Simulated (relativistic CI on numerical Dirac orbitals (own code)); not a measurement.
# Relativistic CI calculation, with input and output: Au³⁺

- system: Au³⁺.
- method: Dirac-Coulomb-Breit CI, KLI orbitals optimised for each configuration, model QED (radiative potential, 1s self-energy scaled to tabulated hydrogen-like ionisation energies), valence Slater integrals scaled by 0.8, multiplet model of photoemission in the sudden approximation in a parametric crystal field (relativistic CI on numerical Dirac orbitals, in-house)

Input file:
```
atom Au  Z=79  charge=3  electrons=76
nucleus A=197  rms_radius_fm=5.4371
hamiltonian dirac-coulomb  breit=on  qed=on  c_scale=1
orbitals kli  potential=per-configuration
slater_scale 0.8
correlation none
mixing on
configurations
  [Xe] 4f14 5d8
  [Xe] 4f13 5d8
end
photoemission 4f T=300 lorentz=0.25 gauss=0.5
crystal_field D4h 10Dq=53850 Ds=2470 Dt=400
```

Hardware: 1 CPU thread, shared host.

The program writes its results to a structured record and prints no log; tables and figures of this report are taken from that record.

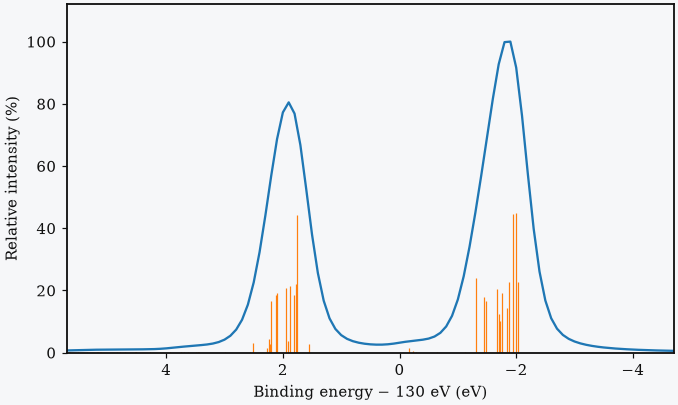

Fig. 1: 4f photoemission of Au³⁺, [Xe] 4f¹⁴ 5d⁸, in a field of D4h symmetry with 10Dq = 53,850, Ds = 2,470, Dt = 400 cm⁻¹. Sticks are the strongest transitions, on a scale of their own. Multiplet model: relativistic Dirac–Coulomb–Breit theory, one configuration a step, Slater integrals scaled by 0.8, 300 K, Voigt broadening (Lorentzian 0.25 eV, Gaussian 0.5 eV full widths), computed with a radial Dirac CI code. The main maxima lie at 128.1 eV (100) and 131.9 eV (80), heights in % of the largest; the centroid is at 129.9 eV. The ground state has S = 1.00.

Summary:

| quantity | value |
| --- | --- |
| outcome | converged |

Remarks:

Caveats: free-ion energies without screening by ligands, so binding energies differ from solids by tens of eV.
